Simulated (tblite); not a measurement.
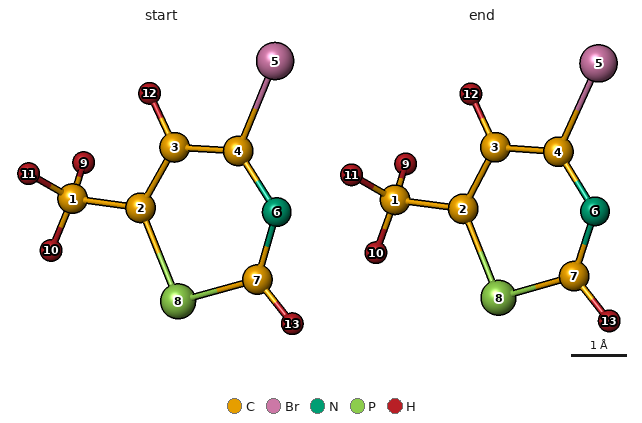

The structure of C₅H₅BrNP before (left) and after (right) a relaxation, at one scale.

A ball-and-stick model, seen at a tilt.

Computed with GFN2-xTB geometry optimisation, gas phase in tblite 0.8.0. 

### Describe what moved and what it gained.

The energy falls by 7.55 kcal/mol in 25 geometry steps. The largest moves after the best rigid fit, 0.11 Å, are those of C7 and H13. Largest moves by element: C 0.11 Å, H 0.11 Å, P 0.07 Å, Br 0.06 Å, N 0.06 Å. Among the contacts that change: C2–P8 1.852 → 1.756 Å, C7–P8 1.818 → 1.744 Å, C4–N6 1.357 → 1.309 Å, N6–C7 1.343 → 1.309 Å. Bond angles that change, for instance: C3–C2–P8 120.3° → 123.0°, C2–C3–C4 124.5° → 121.9°, N6–C7–P8 125.6° → 128.2°.

Cost: the GFN2-xTB geometry optimisation behind this (13 atoms in its input) needed 0.3 s (wall time) on one thread of Arm Neoverse N1, with a peak memory of 0.18 GiB. The host was shared with other jobs.
